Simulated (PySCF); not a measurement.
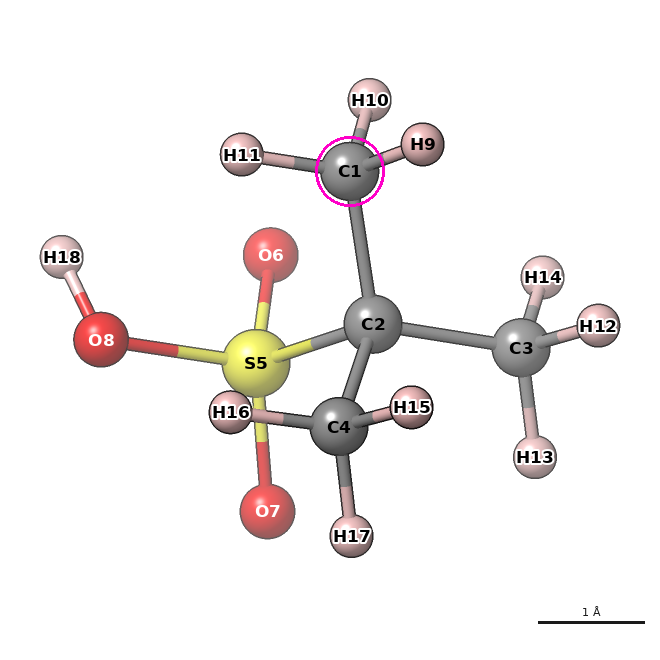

Orthographic view. Distant atoms are faded towards the background colour. Computed geometry: PBE0-D3(BJ)/def2-SVP optimisation. No frequency run is at hand to confirm it as a minimum.

Name the neighbours of the circled atom.

The circled atom is C1; it is bonded to C2, H9, H10, H11.

Which atom is nearest the viewer?

H15, 2.1 Å in front of the mean position.

Of C3 and H14, which is nearer the viewer?

C3; the bond to H14 points away from the viewer, so it looks shorter than its 1.10 Å.

What is the shortest path along bonds from the circled atom to H18?

C1–C2–S5–O8–H18, 4 bonds; through space the two are 3.25 Å apart.

Time and hardware: the PBE0-D3(BJ)/def2-SVP geometry optimisation behind this (18 atoms in its input) took 1.7 min (wall time) on one thread (processor not recorded).
